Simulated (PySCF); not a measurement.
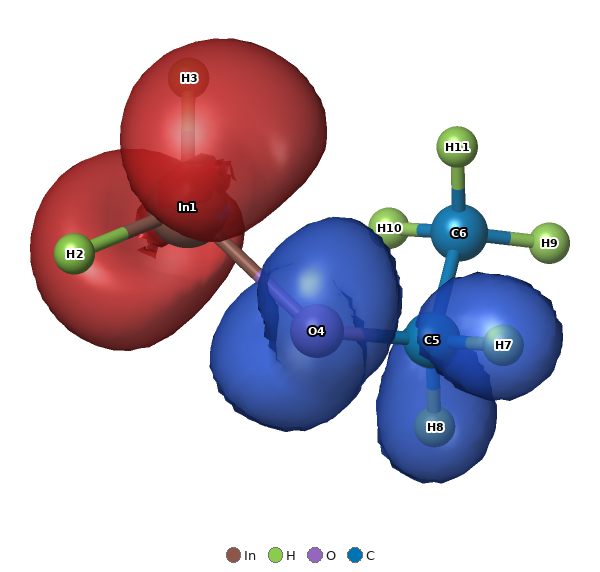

Figure. InH2(OEt) (C2H7InO). Unrelaxed difference density of S₂ less the ground state (TDA singlet states), ±0.02 e/Å³; red: gain, blue: loss.

Level of theory: B3LYP/def2-SVPD (PySCF), at a geometry from GFN2-xTB. Core potentials replace the inner electrons of In; spin–orbit coupling isn't included. No frequency check shows the geometry to be a minimum. GFN2-xTB bond lengths at metals and heavier atoms can be off by up to 0.1 Å and shapes distorted, which carries into these values.

Geometry (Å), atoms numbered from 1:

```
In1     -0.8617    0.0696   -0.0002
H2      -2.1340   -1.0428    0.0253
H3      -0.9863    1.7768   -0.0252
O4       0.7846   -0.9781    0.0005
C5       2.1335   -0.5990   -0.0049
C6       2.3249    0.9143    0.0052
H7       2.6208   -1.0360    0.8788
H8       2.6107   -1.0231   -0.8999
H9       3.3833    1.1672    0.0032
H10      1.8461    1.3467   -0.8792
H11      1.8535    1.3332    0.9000
```

Q: How does the charge move on excitation?

A: 0.83 e is displaced in all, of which about 0.8 e passes between atoms: O4 (0.51 e) and C5 (0.12 e) lose electrons and In1 (0.65 e) and H3 (0.06 e) gain them. The state: 4.97 eV (250 nm), f = 0.053, charge transfer, whose energy this functional puts too low; the leading pair carries 87 %; hole on O4 (58 %), C5 (13 %) and In1 (10 %), electron on In1 (75 %), O4 (7 %) and H3 (7 %); their centroids lie 2.2 Å apart.

Timing: the PySCF run behind this (11 atoms in its input) took 5.7 min of wall time on one thread of Arm Neoverse V1. The host was shared with other jobs.
